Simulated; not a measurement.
# Relaxation around In on the Na site in NaF

In on the Na site in NaF, a crystal with space group Fm3̄m: charge state +1, in a supercell of 64 atoms whose total spin moment was set to 1 μB. The atoms were relaxed with PBE.

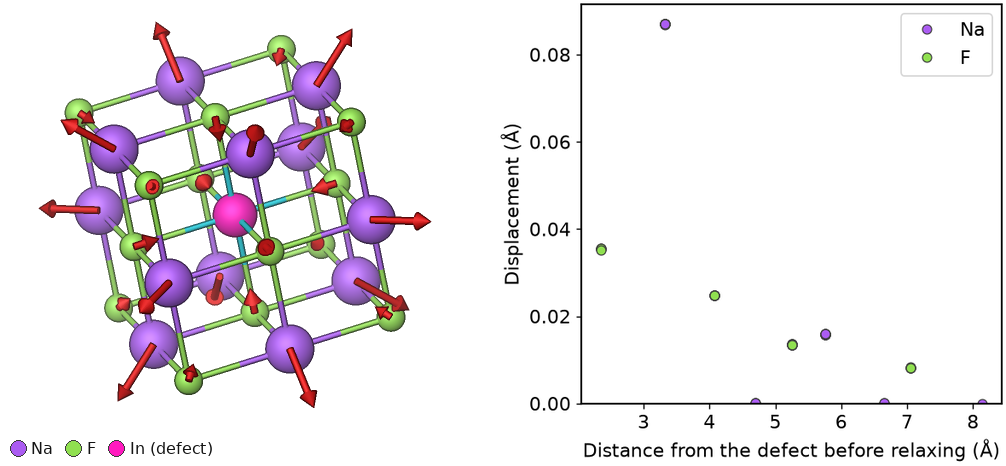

Left: the surroundings of the defect before relaxing, with arrows 17 times as long as the displacements. Right: how far each other atom moves.

The nearest neighbours of the In atom are six F. Their distance from it shrinks from 2.35 to 2.32 Å on average. The largest displacement of another atom is 0.09 Å; beyond 4.7 Å, half the shortest distance between a defect and its periodic image, no atom moves by more than 0.02 Å.

Cost of the run (relaxation of atoms, PBE, spin-polarised, Na31InF32, 64 atoms, charge +1, k-mesh 1×1×1, cutoff 420 eV): 38 s of wall time on 4 threads of Arm Neoverse V2, shared host.
